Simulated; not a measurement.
# Layer-resolved density of states of 1T-HfS₂ bilayer

The density of states of 1T-HfS₂ bilayer, projected onto the atoms of each layer (PBE-D3(BJ), 18 × 18 k-points in the plane). Symbols along the top name the layers, the dashed line is the valence edge. The brightest or darkest 1 % of values share one colour.

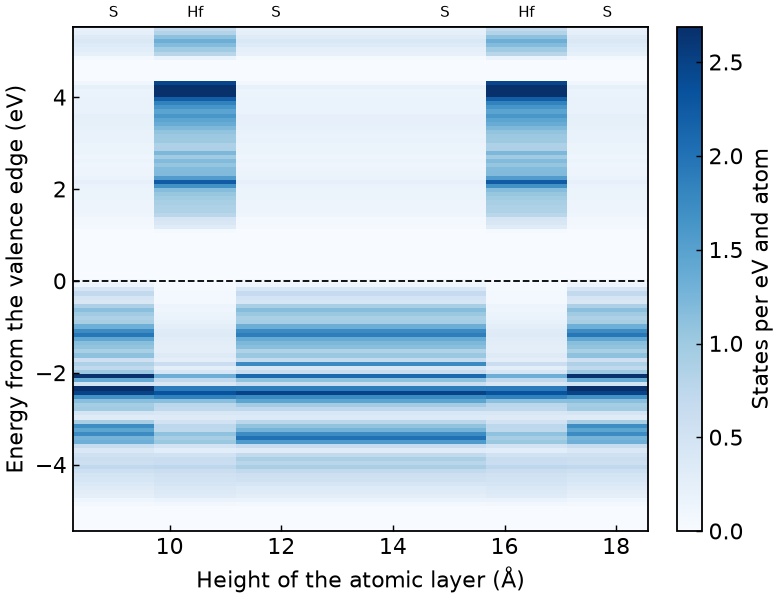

On this mesh of k-points the gap is 1.04 eV, and no layer has states in it. In the top 1 eV of the valence band the S layers at 9.0, 11.9, 14.9 and 17.8 Å have the most states per atom (0.71 per eV), in the lowest 1 eV of the conduction band the Hf layers at 10.5 and 16.4 Å (0.72). Spin–orbit coupling is left out.

Values given without a source come from calculations.

Run time: 45 s on 4 threads of Arm Neoverse N1, shared host (SCF, bands and DOS, PBE-D3(BJ), HfS2, 6 atoms, k-mesh 18×18×1, cutoff 420 eV).
